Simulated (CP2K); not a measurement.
# Methoxyallene: bond lengths and angles

Methoxyallene (C₄H₆O), its geometry optimised with PBE in CP2K. Hydrogen atoms carry no label.

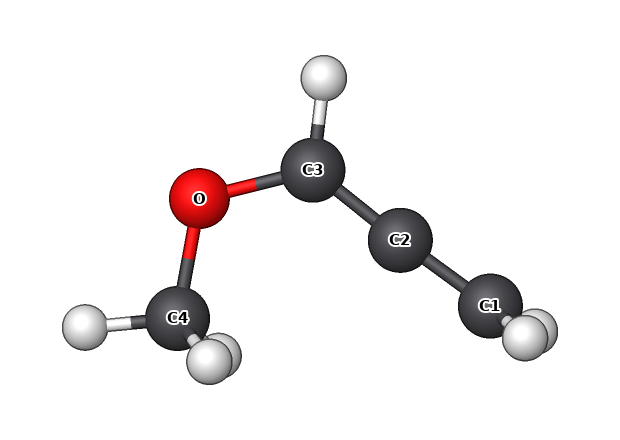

All atoms other than hydrogen lie in one plane, to within 0.01 Å. Among the bonds without hydrogen the shortest is a C–C bond with 1.312 Å, the longest an O–C bond with 1.436 Å.

```
 bond  length (Å)
C1–C2       1.312
C2–C3       1.319
 C3–O       1.380
 O–C4       1.436
```

| angle | degrees |
| --- | --- |
| C1–C2–C3 | 177.4 |
| C2–C3–O | 127.2 |
| C3–O–C4 | 114.5 |

Run time: 5 min on 2 threads of Arm Neoverse V1, shared host (CP2K, relaxation, PBE, C4H6O, 11 atoms, basis TZV2P-MOLOPT).
